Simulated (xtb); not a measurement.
# GFN-FF run of C3H6SeSi (SMILES [SeH][SiH2]C1C=C1)

What is the energy change on altering one bond length of C3H6SeSi at GFN-FF? 

The results are computed with xtb 6.7.1.

10 further runs of the same task are left out: 10 set aside as unsound or not needed.

## (1) The system as given

The species is C3H6SeSi (11 atoms), meant as a singlet with charge 0. As SMILES, `[SeH][SiH2]C1C=C1`. Geometry: a GFN2-xTB relaxation, a rough one for these elements and not checked as a minimum. This is one conformer, not always the lowest.

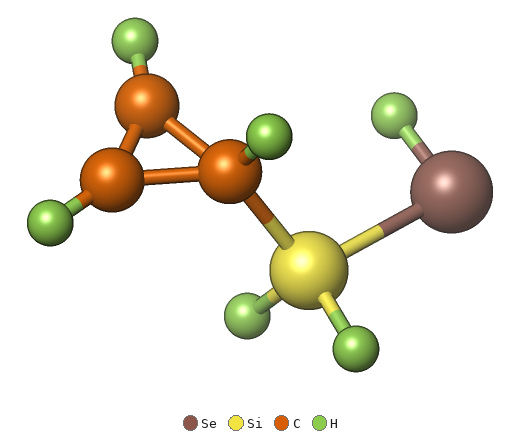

The structure, seen from a chosen angle (selenium brown, silicon yellow, carbon orange, hydrogen green).

## (2) Energy and gradient at GFN-FF

Contents of input.xyz:

```xyz
11

Se    -2.83263    -0.02211     0.57426
Si    -0.84039    -1.01751     0.00919
C      0.36020     0.26414    -0.67924
C      1.84721     0.14911    -0.43674
C      1.25231     1.08523     0.22696
H     -2.27282     0.93431     1.48372
H     -0.30252    -1.63137     1.22190
H     -1.24338    -1.99947    -0.99092
H      0.05081     0.73531    -1.61359
H      2.71689    -0.39737    -0.70324
H      1.26431     1.89973     0.90772
```

Command:

```sh
$ xtb input.xyz -c 0 --grad --gff | tee xtb.out
```

The log of the run:

```text
* xtb version 6.7.1
[...]
         ::                     SUMMARY                     ::
         :::::::::::::::::::::::::::::::::::::::::::::::::::::
         :: total energy              -1.609222254921 Eh    ::
         :: gradient norm              0.049734558262 Eh/a0 ::
         ::.................................................::
         :: bond energy               -1.749337604575 Eh    ::
         :: angle energy               0.076899178048 Eh    ::
         :: torsion energy             0.008308900089 Eh    ::
         :: repulsion energy           0.069085881008 Eh    ::
         :: electrostat energy        -0.007799417762 Eh    ::
         :: dispersion energy         -0.006287456200 Eh    ::
         :: HB energy                 -0.000000149171 Eh    ::
         :: XB energy                  0.000000000000 Eh    ::
         :: bonded atm energy         -0.000091586358 Eh    ::
         :: external energy            0.000000000000 Eh    ::
         :: add. restraining           0.000000000000 Eh    ::
         :: total charge               0.000000000000 e     ::
[...]
molecular dipole:
                 x           y           z       tot (Debye)
 q only:        0.598      -0.040      -0.038       1.528
           -------------------------------------------------
          | TOTAL ENERGY               -1.609222254921 Eh   |
          | GRADIENT NORM               0.049734558262 Eh/α |
           -------------------------------------------------
########################################################################
[WARNING] Runtime exception occurred
-1- gfnff_setup: Could not read topology file.
########################################################################
[...]
```

Standard error:

```text
normal termination of xtb
```

Run time: 0.035 s. Hardware: 1 thread of Intel Xeon Platinum 8488C (Sapphire Rapids), shared host.

## (3) The distorted shape, same level

Contents of coord:

```
$coord
     -5.265188943503     -0.175349576830      1.350061917407  se
     -1.500400968978     -2.056382961283      0.282234376165  si
      0.768385318986      0.365584526344     -1.018709779811  c
      3.578426963566      0.148209330228     -0.560451194589  c
      2.454228892026      1.917219750013      0.693760034325  c
     -4.207301361676      1.632022283284      3.068692238710  h
     -0.483973978326     -3.216410240145      2.573924144760  h
     -2.261941699941     -3.912018426620     -1.607699618334  h
      0.096016984392      1.389534516699     -3.049243177435  h
      5.221883979631     -0.884488202357     -1.064063206802  h
      2.476905605522      3.456401678521      1.980209990925  h
$end
```

Command:

```sh
$ xtb coord --chrg 0 --gff --grad -P 1 > out.txt
```

The log of the run:

```text
* xtb version 6.7.1
[...]
         ::                     SUMMARY                     ::
         :::::::::::::::::::::::::::::::::::::::::::::::::::::
         :: total energy              -1.595401271782 Eh    ::
         :: gradient norm              0.125734151522 Eh/a0 ::
         ::.................................................::
         :: bond energy               -1.728957000330 Eh    ::
         :: angle energy               0.076755288061 Eh    ::
         :: torsion energy             0.007756690308 Eh    ::
         :: repulsion energy           0.063135765039 Eh    ::
         :: electrostat energy        -0.007711855854 Eh    ::
         :: dispersion energy         -0.006298921066 Eh    ::
         :: HB energy                 -0.000000149171 Eh    ::
         :: XB energy                  0.000000000000 Eh    ::
         :: bonded atm energy         -0.000081088769 Eh    ::
         :: external energy            0.000000000000 Eh    ::
         :: add. restraining           0.000000000000 Eh    ::
         :: total charge              -0.000000000000 e     ::
[...]
molecular dipole:
                 x           y           z       tot (Debye)
 q only:        0.597      -0.040      -0.038       1.524
           -------------------------------------------------
          | TOTAL ENERGY               -1.595401271782 Eh   |
          | GRADIENT NORM               0.125734151522 Eh/α |
           -------------------------------------------------
########################################################################
[WARNING] Runtime exception occurred
-1- gfnff_setup: Could not read topology file.
########################################################################
[...]
```

Standard error:

```text
normal termination of xtb
```

Wall time 0.03 s (1 thread of Intel Xeon Platinum 8488C (Sapphire Rapids), shared host).

## (4) Summary of results

Level: GFN-FF.

```
                                                         quantity          value
                      first shape: steric energy (arbitrary zero)    -1.60922 Eh
                 first shape: dipole moment (from atomic charges)         1.53 D
                                   first shape: dispersion energy  -16.51 kJ/mol
                            first shape: largest force on an atom     1.260 eV/Å
                  distorted shape: steric energy (arbitrary zero)    -1.59540 Eh
             distorted shape: dipole moment (from atomic charges)         1.52 D
                               distorted shape: dispersion energy  -16.54 kJ/mol
                        distorted shape: largest force on an atom     4.514 eV/Å
energy change with the C3–H9 bond stretched from 1.091 to 1.255 Å       0.376 eV
```

With the C3–H9 bond stretched from 1.091 to 1.255 Å the energy rises by 0.38 eV (8.7 kcal/mol). The first shape isn't relaxed at this level, so the change isn't measured from a minimum. The largest force (first shape) is 1.26 eV/Å: the shape isn't a stationary point for this species at this level.
